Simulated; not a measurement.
# Zr2GeMo3: from a guess to a relaxed structure, part 2 of 4

Where does this trial cell of Zr2GeMo3 go when cell and atoms are let free?

DFT PBE, scalar-relativistic, plane waves, PAW. Earlier steps stand in the parts before.

## 3. A loose first relaxation

Contents of input.yaml:

```yaml
crystal:
  lattice:
    - [3.61074858, 0.0, 0.0]
    - [0.0, 3.61074858, 0.0]
    - [0.0, 0.0, 10.83224575]
  atoms:
    - { symbol: Zr, position: [0.5, 0.5, 0.33333333] }
    - { symbol: Zr, position: [0.5, 0.5, 0.66666667] }
    - { symbol: Ge, position: [0.5, 0.5, 0.0] }
    - { symbol: Mo, position: [0.0, 0.0, 0.83333333] }
    - { symbol: Mo, position: [0.0, 0.0, 0.16666667] }
    - { symbol: Mo, position: [0.0, 0.0, 0.5] }
basis:
  ecutwfc: 420
kpoints:
  mp_grid: { grid: [6, 6, 2] }
hamiltonian:
  xc: pbe
scf:
  occupations: { method: gaussian, width: 0.1 }
  lower_state_search: "off"
output:
  forces: true
  stress: true
  eigenvalues: true
relax:
  adjacent_minimum: "off"
  f_tol: 0.04
  max_steps: 70
  cell: { stress_tol: 0.4 }
```

The run is started by

```
$ dft run input.yaml --threads 1 --pin off --max-ram 2560MiB --backend cpu --events-out ev --progress --plain --runs-dir out
```

What it wrote:

```text
Warning: RAYON_NUM_THREADS=1 ignored (pool sized by the plan → 1); use --threads N
Engine: dft, aarch64-unknown-linux-gnu
Pseudopotentials: kind: paw
Pseudopotential: Zr, paw, valence charge 12, recommended cutoff 420 eV (normal), Zr.paw
Pseudopotential: Ge, paw, valence charge 14, recommended cutoff 420 eV (normal), Ge.paw
Pseudopotential: Mo, paw, valence charge 14, recommended cutoff 420 eV (normal), Mo.paw
Functional definition: PBE
  parameter kappa = 0.804
  parameter beta = 0.06672455060314922
  exchange = pbe_x(kappa = kappa, mu = beta*pi^2/3)
  correlation = pbe_c(beta = beta)
Crystal: 6 atoms, lattice volume = 141.225 Å³
Basis set: ecut = 420 eV, 2749 PW (Γ), exchange–correlation on 50×50×150 points (8 copies of the dense FFT grid, shifted against one another)
Bands: 48, of which v1, the nominal top of the filled ones, is band 40 counted from 1 (39 counted from 0)
Symmetry: 16 space group operations
Space group: P4/mmm (ITA 123), of the structure as read, at distance tolerance 5.2e-5 Å
k-points: 20 of 72
Non-local potential: Zr, projectors of the file, l = 0: 3, l = 1: 2, l = 2: 2, l = 3: 2
Non-local potential: Ge, projectors of the file, l = 0: 2, l = 1: 2, l = 2: 3, l = 3: 1
Non-local potential: Mo, projectors of the file, l = 0: 3, l = 1: 2, l = 2: 2, l = 3: 1
PAW form: soft (Blöchl's): semilocal exchange-correlation on the pseudo side does not see the compensation charge
PAW one-centre angular grid: Zr, 590 points (default); XC on 64 Gauss nodes
PAW one-centre angular grid: Ge, 590 points (default); XC on 64 Gauss nodes
PAW one-centre angular grid: Mo, 590 points (default); XC on 64 Gauss nodes
Initial density: superposition of atomic densities (neutral atoms: chi_scale 0, normalization atom), corrected by the library's trained network
Initial wavefunctions: pseudopotential atomic-orbital guess
Functional: x = pbe(κ = 0.804, μ = 0.2195149727645171), c = pbe(β = 0.06672455060314922)
SCF iter   1: F=—  HF=-27526.515103 eV  |F-HF|=—  |Δ(HF+E_count)|=         —  Δρ=1.43e-2  dr2=2.49e0  ethr=1.77e-3  ⟨swp⟩=5.0  Hψ=3069  notcnv=0
preconditioner: auto → Kerker (q_TF=auto, 2.482 Å⁻¹)  [metal: Δε(μ)=0.005 eV  Ē_g=3.096 eV  σ=0.100 eV  W_gap=0.03  n_scr=40 (ndim 8)  ℏωp=17.1 eV  f_vac=0.000  D(μ)=12.46/eV (n_scr^D=160)]
SCF iter   2: F=—  HF=-27526.455939 eV  |F-HF|=—  |Δ(HF+E_count)|=   5.92e-2  Δρ=5.39e-3  dr2=4.34e-1  ethr=1.77e-3  ⟨swp⟩=1.0  Hψ=1120  notcnv=0  defer=2
SCF iter   3: F=—  HF=-27526.443328 eV  |F-HF|=—  |Δ(HF+E_count)|=   1.26e-2  Δρ=1.20e-3  dr2=6.50e-3  ethr=5.43e-4  ⟨swp⟩=1.1  Hψ=937  notcnv=0  defer=2
SCF iter   4: F=—  HF=-27526.443002 eV  |F-HF|=—  |Δ(HF+E_count)|=   3.27e-4  Δρ=2.81e-4  dr2=1.76e-4  ethr=8.12e-6  ⟨swp⟩=2.0  Hψ=1134  notcnv=0  defer=2
SCF iter   5: F=—  HF=-27526.442987 eV  |F-HF|=—  |Δ(HF+E_count)|=   1.47e-5  Δρ=1.08e-4  dr2=1.70e-5  ethr=2.20e-7  ⟨swp⟩=2.0  Hψ=1331  notcnv=0  defer=2
SCF iter   6: F=—  HF=-27526.442988 eV  |F-HF|=—  |Δ(HF+E_count)|=   1.00e-6  Δρ=4.77e-5  dr2=3.02e-6  ethr=2.13e-8  ⟨swp⟩=2.0  Hψ=1250  notcnv=0  defer=2
SCF iter   7: F=—  HF=-27526.442988 eV  |F-HF|=—  |Δ(HF+E_count)|=   2.68e-7  Δρ=1.13e-5  dr2=2.06e-7  ethr=3.77e-9  ⟨swp⟩=2.0  Hψ=1189  notcnv=0  defer=3
SCF iter   8: F=-27526.442988 eV  HF=-27526.442988 eV  |F-HF|=3.46e-9  |Δ(HF+E_count)|=   2.55e-8  Δρ=2.81e-6  dr2=1.17e-8  ethr=1.25e-10  ⟨swp⟩=8.9  Hψ=3410  notcnv=0
SCF 1 converged in 8 iterations: F = -27526.442988 eV  dr2 = 1.17e-8
relax step   1: F+E_penalty+E_count = -27526.44298755 eV  Δ(F+E_penalty+E_count) = +0.000e0 eV  max|allowed force component| = 3.533e-1 eV/Å  Δτ_max = 0.0000 Å  P = -24.781 GPa  Ω = 141.225 Å³  (8 SCF iters, dr2 threshold 1.00e-7 eV, accepted)
Crystal: 6 atoms, lattice volume = 123.662 Å³
Basis set: ecut = 420 eV, 2399 PW (Γ), exchange–correlation on 50×50×150 points (8 copies of the dense FFT grid, shifted against one another)
Initial density: handed on by an earlier stage of this run
Initial wavefunctions: those handed on with the density
SCF iter   1: F=—  HF=-27529.602093 eV  |F-HF|=—  |Δ(HF+E_count)|=         —  Δρ=4.04e-2  dr2=1.75e1  ethr=3.10e-3  ⟨swp⟩=7.8  Hψ=3414  notcnv=0
preconditioner: auto → Kerker (q_TF=auto, 2.537 Å⁻¹)  [metal: Δε(μ)=0.003 eV  Ē_g=3.589 eV  σ=0.100 eV  W_gap=0.02  n_scr=28 (ndim 8)  ℏωp=18.3 eV  f_vac=0.000  D(μ)=6.13/eV (n_scr^D=56)]
SCF iter   2: F=—  HF=-27529.011308 eV  |F-HF|=—  |Δ(HF+E_count)|=   5.91e-1  Δρ=1.35e-2  dr2=2.82e0  ethr=3.10e-3  ⟨swp⟩=2.1  Hψ=1255  notcnv=0  defer=11
SCF iter   3: F=—  HF=-27528.912812 eV  |F-HF|=—  |Δ(HF+E_count)|=   9.85e-2  Δρ=4.46e-3  dr2=5.55e-2  ethr=3.10e-3  ⟨swp⟩=1.4  Hψ=946  notcnv=0  defer=14
SCF iter   4: F=—  HF=-27528.907669 eV  |F-HF|=—  |Δ(HF+E_count)|=   5.14e-3  Δρ=1.71e-3  dr2=2.77e-2  ethr=6.93e-5  ⟨swp⟩=2.0  Hψ=1318  notcnv=0  defer=26
SCF iter   5: F=—  HF=-27528.906610 eV  |F-HF|=—  |Δ(HF+E_count)|=   1.06e-3  Δρ=5.70e-4  dr2=2.13e-3  ethr=3.47e-5  ⟨swp⟩=1.0  Hψ=930  notcnv=0  defer=26
SCF iter   6: F=—  HF=-27528.906562 eV  |F-HF|=—  |Δ(HF+E_count)|=   4.81e-5  Δρ=2.72e-4  dr2=3.03e-4  ethr=2.67e-6  ⟨swp⟩=2.0  Hψ=1071  notcnv=0  defer=26
SCF iter   7: F=—  HF=-27528.906524 eV  |F-HF|=—  |Δ(HF+E_count)|=   3.80e-5  Δρ=1.45e-4  dr2=1.31e-4  ethr=3.79e-7  ⟨swp⟩=2.0  Hψ=1040  notcnv=0  defer=26
SCF iter   8: F=—  HF=-27528.906520 eV  |F-HF|=—  |Δ(HF+E_count)|=   3.71e-6  Δρ=1.68e-5  dr2=6.50e-7  ethr=1.63e-7  ⟨swp⟩=1.0  Hψ=930  notcnv=0  defer=26
SCF iter   9: F=-27528.906520 eV  HF=-27528.906520 eV  |F-HF|=1.02e-8  |Δ(HF+E_count)|=   3.59e-8  Δρ=3.33e-6  dr2=1.72e-8  ethr=7.50e-10  ⟨swp⟩=10.4  Hψ=3664  notcnv=0
SCF 2 converged in 9 iterations: F = -27528.906520 eV  dr2 = 1.72e-8
relax step   2: F+E_penalty+E_count = -27528.90652011 eV  Δ(F+E_penalty+E_count) = -2.464e0 eV  max|allowed force component| = 9.368e-1 eV/Å  Δτ_max = 0.0206 Å  P = -17.863 GPa  Ω = 123.662 Å³  energy of the carried Pulay correction = +2.411e-3 eV  (9 SCF iters, dr2 threshold 6.00e-7 eV, accepted)
Crystal: 6 atoms, lattice volume = 110.807 Å³
Basis set: ecut = 420 eV, 2153 PW (Γ), exchange–correlation on 50×50×150 points (8 copies of the dense FFT grid, shifted against one another)
SCF iter   1: F=—  HF=-27530.625561 eV  |F-HF|=—  |Δ(HF+E_count)|=         —  Δρ=2.89e-2  dr2=6.90e0  ethr=3.10e-3  ⟨swp⟩=7.2  Hψ=3296  notcnv=0
preconditioner: auto → Kerker (q_TF=auto, 2.584 Å⁻¹)  [metal: Δε(μ)=0.070 eV  Ē_g=4.010 eV  σ=0.100 eV  W_gap=0.38  n_scr=28 (ndim 8)  ℏωp=19.3 eV  f_vac=0.000  D(μ)=5.41/eV (n_scr^D=56)]
SCF iter   2: F=—  HF=-27530.372200 eV  |F-HF|=—  |Δ(HF+E_count)|=   2.53e-1  Δρ=1.22e-2  dr2=1.44e0  ethr=3.10e-3  ⟨swp⟩=1.2  Hψ=1128  notcnv=0  defer=3
SCF iter   3: F=—  HF=-27530.314368 eV  |F-HF|=—  |Δ(HF+E_count)|=   5.78e-2  Δρ=2.75e-3  dr2=1.29e-2  ethr=1.80e-3  ⟨swp⟩=2.0  Hψ=1019  notcnv=0  defer=12
SCF iter   4: F=—  HF=-27530.313791 eV  |F-HF|=—  |Δ(HF+E_count)|=   5.77e-4  Δρ=9.98e-4  dr2=4.46e-3  ethr=1.61e-5  ⟨swp⟩=2.1  Hψ=1426  notcnv=0  defer=26
SCF iter   5: F=—  HF=-27530.313171 eV  |F-HF|=—  |Δ(HF+E_count)|=   6.20e-4  Δρ=3.61e-4  dr2=4.23e-4  ethr=5.57e-6  ⟨swp⟩=2.0  Hψ=1042  notcnv=0  defer=26
SCF iter   6: F=—  HF=-27530.313117 eV  |F-HF|=—  |Δ(HF+E_count)|=   5.44e-5  Δρ=1.44e-4  dr2=5.08e-5  ethr=5.28e-7  ⟨swp⟩=2.0  Hψ=1241  notcnv=0  defer=27
SCF iter   7: F=—  HF=-27530.313112 eV  |F-HF|=—  |Δ(HF+E_count)|=   4.86e-6  Δρ=3.78e-5  dr2=2.75e-6  ethr=6.35e-8  ⟨swp⟩=2.0  Hψ=1113  notcnv=0  defer=27
SCF iter   8: F=-27530.313112 eV  HF=-27530.313112 eV  |F-HF|=2.25e-8  |Δ(HF+E_count)|=   1.03e-7  Δρ=7.14e-6  dr2=5.99e-8  ethr=7.50e-10  ⟨swp⟩=9.2  Hψ=3727  notcnv=0
SCF 3 converged in 8 iterations: F = -27530.313112 eV  dr2 = 5.99e-8
relax step   3: F+E_penalty+E_count = -27530.31311204 eV  Δ(F+E_penalty+E_count) = -1.407e0 eV  max|allowed force component| = 1.435e0 eV/Å  Δτ_max = 0.0998 Å  P = -7.286 GPa  Ω = 110.807 Å³  energy of the carried Pulay correction = +4.390e-3 eV  (8 SCF iters, dr2 threshold 6.00e-7 eV, accepted)
[... 11 lines left out ...]
relax step   4: F+E_penalty+E_count = -27530.99020630 eV  Δ(F+E_penalty+E_count) = -6.771e-1 eV  max|allowed force component| = 3.733e-1 eV/Å  Δτ_max = 0.1951 Å  P = +3.690 GPa  Ω = 103.851 Å³  energy of the carried Pulay correction = +5.547e-3 eV  (6 SCF iters, dr2 threshold 6.00e-7 eV, accepted)
[... 12 lines left out ...]
relax step   5: F+E_penalty+E_count = -27531.02089978 eV  Δ(F+E_penalty+E_count) = -3.069e-2 eV  max|allowed force component| = 1.202e-1 eV/Å  Δτ_max = 0.0323 Å  P = +2.385 GPa  Ω = 105.099 Å³  energy of the carried Pulay correction = +5.335e-3 eV  (7 SCF iters, dr2 threshold 6.00e-7 eV, accepted)
[... 12 lines left out ...]
relax step   6: F+E_penalty+E_count = -27531.04295328 eV  Δ(F+E_penalty+E_count) = -2.205e-2 eV  max|allowed force component| = 5.639e-2 eV/Å  Δτ_max = 0.0129 Å  P = -0.075 GPa  Ω = 106.504 Å³  energy of the carried Pulay correction = +5.098e-3 eV  (7 SCF iters, dr2 threshold 6.00e-7 eV, accepted)
[... 10 lines left out ...]
relax step   7: F+E_penalty+E_count = -27531.04331752 eV  Δ(F+E_penalty+E_count) = -3.642e-4 eV  max|allowed force component| = 7.696e-3 eV/Å  Δτ_max = 0.0041 Å  P = +0.015 GPa  Ω = 106.474 Å³  energy of the carried Pulay correction = +5.103e-3 eV  (6 SCF iters, dr2 threshold 1.99e-7 eV, accepted)
Basis set: ecut = 420 eV, 2075 PW (Γ), exchange–correlation on 48×48×128 points (8 copies of the dense FFT grid, shifted against one another)
Initial wavefunctions: pseudopotential atomic-orbital guess (no wavefunctions were taken with the density)
iter 1 solved again at ethr=2.44e-7 eV; its pass at ethr=3.10e-3 eV (dr2=1.96e-4 eV) is discarded
SCF iter   1: F=—  HF=-27531.039002 eV  |F-HF|=—  |Δ(HF+E_count)|=         —  Δρ=3.25e-4  dr2=1.38e-5  ethr=2.44e-7  ⟨swp⟩=3.0  Hψ=5186  notcnv=0
preconditioner: auto → Kerker (q_TF=auto, 2.601 Å⁻¹)  [metal: Δε(μ)=0.039 eV  Ē_g=4.305 eV  σ=0.100 eV  W_gap=0.22  n_scr=26 (ndim 8)  ℏωp=19.7 eV  f_vac=0.000  D(μ)=3.60/eV (n_scr^D=26)]
SCF iter   2: F=—  HF=-27531.039048 eV  |F-HF|=—  |Δ(HF+E_count)|=   4.69e-5  Δρ=1.80e-4  dr2=5.71e-6  ethr=1.73e-8  ⟨swp⟩=2.8  Hψ=1738  notcnv=0
SCF iter   3: F=—  HF=-27531.039052 eV  |F-HF|=—  |Δ(HF+E_count)|=   3.29e-6  Δρ=4.83e-5  dr2=4.24e-7  ethr=7.14e-9  ⟨swp⟩=2.9  Hψ=1818  notcnv=0
SCF iter   4: F=—  HF=-27531.039052 eV  |F-HF|=—  |Δ(HF+E_count)|=   1.54e-7  Δρ=7.51e-6  dr2=3.50e-8  ethr=5.29e-10  ⟨swp⟩=2.0  Hψ=1660  notcnv=0
iter 5 did not close the SCF: its close was put off for the readings that it lacked (scf_convergence_deferred on its scf_iter line)
SCF iter   5: F=-27531.039052 eV  HF=-27531.039052 eV  |F-HF|=2.91e-10  |Δ(HF+E_count)|=  8.73e-10  Δρ=9.28e-7  dr2=7.55e-10  ethr=4.38e-11  ⟨swp⟩=2.0  Hψ=1308  notcnv=0
SCF iter   6: F=-27531.039052 eV  HF=-27531.039052 eV  |F-HF|=2.55e-11  |Δ(HF+E_count)|=  1.93e-10  Δρ=1.97e-7  dr2=2.75e-11  ethr=1.00e-12  ⟨swp⟩=2.0  Hψ=3061  notcnv=0
SCF 8 converged in 6 iterations: F = -27531.039052 eV  dr2 = 2.75e-11
relax step   8: F+E_penalty+E_count = -27531.03905192 eV  Δ(F+E_penalty+E_count) = +4.266e-3 eV  max|allowed force component| = 7.124e-3 eV/Å  Δτ_max = 0.0000 Å  P = +0.005 GPa  Ω = 106.474 Å³  stress off target by 3.19e-2 GPa  SCF on the basis re-selected at this cell (its energy is not comparable with the rows above)  (6 SCF iters)
basis re-selected at this cell: Δ(F+E_penalty+E_count) = +4.266e-3 eV, ΔP = -0.009 GPa vs the last step (what re-selecting the basis moved, of the pressure what is left beyond the Pulay correction that the steps carried, after the strain that the cell walked since its last selection, with what the two solves' SCF thresholds leave and, on support functions, any second-order correction that the steps lacked; it is no measure of the basis error at this ecutwfc). The dense FFT grid was sized anew with the basis: this SCF ran on 24×24×64 points, the steps before it on 25×25×75, so part of this shift can come from that change (see relax.cell in the input reference). This SCF's stress stands 3.19e-2 GPa from its target on what of the cell is left free (relax.cell.stress_tol is 4.00e-1 GPa) and its largest allowed force component is 7.12e-3 eV/Å (relax.f_tol is 4.00e-2 eV/Å): within both
SCF converged after 6 iterations
Free energy (F): -27531.039052 eV
Harris-Foulkes:  -27531.039052 eV  (|F-HF|=2.55e-11)
Internal energy: -27531.021028 eV  (E = F + TS)
E sigma→0 (E₀):  -27531.030040 eV
Entropy (-TS):   -0.018024 eV (-3.004 meV/atom)
Fermi energy:    17.224065 eV
--- Per-component energies (eV) ---
  E_band       = -444.373842
  E_kinetic    = 2106.930368
  E_local      = -6222.111182  (includes V_loc(G=0)·N_el)
  E_nonlocal   = 1011.828076
  E_hartree    = 2351.999120
  E_xc         = -950.838851
  E_vxc        = -1135.607572  (∫ρ·V_xc dr)
  E_paw        = -17534.260419  (= ΣΔE_a)
  E_vpaw       = -909.412253  (= ΣTr[D̂ρ^β])
  E_aug_tail   = 0.000494  (compensation charges beyond the density's cutoff)
  E_ewald      = -8294.568634
  E_smearing   = -0.018024  (= −TS)
  E_closure    = 0.000000  (closes the sum)
  Σ components = -27531.039052   (vs F -27531.039052, Δ=0.00e0)
--- Forces (eV/Å), atoms counted from 1 ---
  atom   1  Zr     0.00000000     0.00000000     0.00543084
  atom   2  Zr     0.00000000     0.00000000    -0.00543084
  atom   3  Ge     0.00000000    -0.00000000     0.00000000
  atom   4  Mo     0.00000000     0.00000000     0.00712389
  atom   5  Mo     0.00000000     0.00000000    -0.00712389
  atom   6  Mo     0.00000000     0.00000000     0.00000000
  max |Σ_I F_I| component: 8.67e-19 eV/Å
--- Stress (GPa, compression-positive) ---
       -0.008403       0.000000       0.000000
        0.000000      -0.008403       0.000000
        0.000000       0.000000       0.031933
  P = ⅓ Tr σ = 0.0050 GPa (0.050 kbar)
--- Band table (eV; the first three rows and the last of 20) ---
  k-point 0: bands = ["-43.6645", "-43.5101", "-42.8391", "-30.9521", "-30.9355", "-18.2103", "-17.7414", "-17.7414", "-17.6118", "-17.6118", "-17.1860", "-16.9706", "-16.8933", "-16.8933", "-9.2246", "-8.9690", "-8.8602", "-8.8602", "-8.8583", "-8.8583", "-7.3859", "-7.3818", "-7.3420", "-7.3420", "-7.3382", "6.3652", "11.7050", "12.2574", "13.6275", "13.8853", "14.3937", "14.7292", "14.8928", "14.9340", "14.9340", "15.6722", "17.0273", "17.4017", "17.4017", "17.6563", "17.9028", "17.9643", "18.0442", "18.0442", "18.4933", "18.4933", "19.4356", "19.7657"]
  k-point 1: bands = ["-43.6645", "-43.5101", "-42.8391", "-30.9520", "-30.9356", "-18.2112", "-17.7414", "-17.7414", "-17.6119", "-17.6119", "-17.1788", "-16.9769", "-16.8933", "-16.8933", "-9.2179", "-8.9768", "-8.8601", "-8.8601", "-8.8584", "-8.8584", "-7.3859", "-7.3818", "-7.3420", "-7.3420", "-7.3372", "6.3854", "11.2290", "13.0697", "13.6670", "13.9141", "13.9704", "14.4241", "14.9346", "14.9346", "15.3640", "15.5881", "17.1521", "17.3409", "17.3885", "17.3885", "17.4807", "17.8159", "17.8159", "18.1254", "19.3206", "19.3206", "19.7454", "19.8822"]
  k-point 2: bands = ["-43.6624", "-43.5082", "-42.8370", "-30.9470", "-30.9292", "-18.2066", "-17.7766", "-17.7385", "-17.6419", "-17.6081", "-17.1862", "-16.9698", "-16.9244", "-16.8888", "-9.2049", "-8.9675", "-8.9470", "-8.9253", "-8.8592", "-8.8512", "-7.3814", "-7.3792", "-7.3457", "-7.3439", "-7.3362", "6.6704", "12.1209", "12.5296", "13.5601", "14.0578", "14.4011", "14.4888", "14.9131", "15.0116", "15.4853", "15.9079", "16.3066", "16.7874", "17.0604", "17.2406", "17.5120", "17.8834", "18.0333", "18.1419", "18.9039", "19.2269", "19.8639", "20.0207"]
  k-point 19: bands = ["-43.6480", "-43.4949", "-42.8229", "-30.9051", "-30.8852", "-18.1800", "-17.8626", "-17.8626", "-17.7216", "-17.7216", "-17.1601", "-17.0127", "-17.0127", "-16.9547", "-9.1565", "-9.1403", "-9.1403", "-9.1248", "-9.1248", "-8.9333", "-7.3878", "-7.3475", "-7.3475", "-7.3328", "-7.3207", "8.4977", "12.2052", "12.2052", "12.7661", "14.1749", "14.2778", "15.2333", "15.6676", "15.6676", "15.7759", "15.7759", "16.4367", "16.4367", "17.4593", "17.8615", "17.8615", "18.7255", "19.1040", "19.1261", "19.6960", "19.7262", "20.1381", "20.6833"]
--- Relaxed structure (7 steps of the walk, 7 accepted, 1 SCFs on fresh bases) ---
  F+E_penalty+E_count = -27531.03905192 eV   max|allowed force component| = 7.124e-3 eV/Å   (the final SCF, on the basis selected at the relaxed cell)
  cell:  # Å, volume = 106.4739 Å³
    - [3.393109798254035, -8.346032750871614e-36, 0.0]
    - [-8.346032750871614e-36, 3.393109798254035, 0.0]
    - [0.0, 0.0, 9.247990212898978]
  atoms:
    - { symbol: Zr, position: [0.5, 0.5, 0.3238718882256256] }
    - { symbol: Zr, position: [0.5, 0.5, 0.6761281117743743] }
    - { symbol: Ge, position: [0.5, 0.5, 2.669073302084822e-19] }
    - { symbol: Mo, position: [1.1303241684180022e-33, 9.762285156574835e-35, 0.8653994640669145] }
    - { symbol: Mo, position: [9.173856799160302e-34, -7.179555201856278e-36, 0.13460053593308524] }
    - { symbol: Mo, position: [-7.302831724064697e-34, 4.4284052097544006e-35, 0.49999999999999994] }
```

It took 2.3 min on 1 thread of Arm Neoverse N1, shared host; peak memory 0.46 GiB.

Step by step:

```csv
step,energy from step 1 (eV/cell),largest force component (eV/Å),pressure (GPa),volume (Å³)
1,0.0000,0.3533,-24.78,141.23
2,-2.4635,0.9368,-17.86,123.66
3,-3.8701,1.4348,-7.29,110.81
4,-4.5472,0.3733,3.69,103.85
5,-4.5779,0.1202,2.38,105.10
6,-4.6000,0.0564,-0.08,106.50
7,-4.6003,0.0077,0.01,106.47
8,-4.5961,0.0071,0.01,106.47
```

Step 1 is the start. Step 8 repeats the geometry before it on a plane-wave basis chosen anew for that cell, so its energy need not be comparable with the rows above.

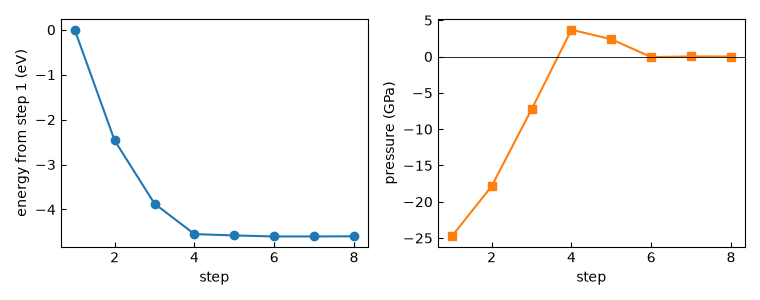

Energy and pressure along the relaxation.

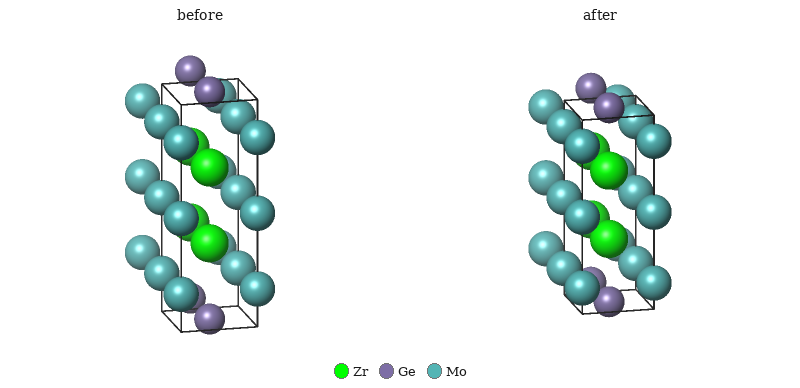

The structure before (left) and after (right) the relaxation, drawn at the same scale.

|  | before | after | change |
| --- | --- | --- | --- |
| a (Å) | 3.611 | 3.393 | -6.0 % |
| b (Å) | 3.611 | 3.393 | -6.0 % |
| c (Å) | 10.832 | 9.248 | -14.6 % |
| volume (Å³/atom) | 23.54 | 17.75 | -24.6 % |
| shortest distance (Å) | 3.127 | 2.490 | -20.4 % |
| space group (0.01 Å) | P4/mmm | P4/mmm | same |

The run keeps the 16 symmetry operations of the start, so it could not have lowered the symmetry.

(Part 2 of 4 ends here.)
